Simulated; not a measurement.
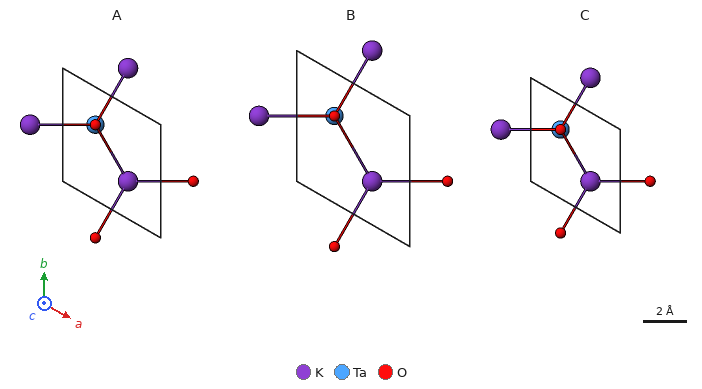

3 geometries from one relaxation of crystalline KTaO$_{2}$ (a generated structure, set up in P-6m2) (coarse preliminary run), in shuffled order. The picture is a ball-and-stick view of the cell of the calculation, seen along the c axis.

Level of theory: DFT PBE, scalar-relativistic, plane waves, PAW. (plane-wave cutoff 420 eV; k-point mesh 6 × 6 × 4; occupations gaussian; smearing width 0.1 eV; no spin polarisation; cell and atoms relaxed; force threshold 0.04 eV/Å; at most 70 steps)

Put them in the order of the run, from the start to the converged end.

C, A, B. They are steps 0, 4, 15, at +2439 meV per atom, +193 meV per atom relative to the last. The largest moves relative to the cell, 0.039 Å, are those of O atoms. K and Ta stay in place. Cell: a = b 4.895 → 6.184 Å (+26.3 %), c 4.240 → 5.111 Å (+20.5 %). Volume +92.4 %. Some distances before and after: K–O 3.212 → 4.035 Å, K–Ta 2.826 → 3.570 Å, O–Ta 1.526 → 1.879 Å, O–O 1.188 → 1.354 Å. The space group stays P-6m2 (No. 187). Over 12 accepted moves (15 points after the start) the energy falls by 2439 meV per atom. Largest force component: 15 eV/Å at the start, 0.0047 eV/Å at the end. Pressure: 73.10 GPa at the start and 0.03 GPa at the end. The SCF was repeated 3 times at an unchanged geometry on a basis and grid sized afresh for the cell, which shifted the energy by 103 meV per atom at most.

Limits of the set-up: the k-point mesh may be coarse for a cell with partly filled bands.

Timing: the PBE cell relaxation behind this (4 atoms in its input) took 3.5 min (wall time) on one thread of Intel Xeon at 2.5 GHz (Skylake/Cascade Lake), with a peak memory of 0.44 GiB. The command was `dft run input.yaml --threads 1 --pin off --max-ram 2560MiB --backend cpu --events-out ev --progress --plain --runs-dir out`. The host was shared, and the program was a development build.
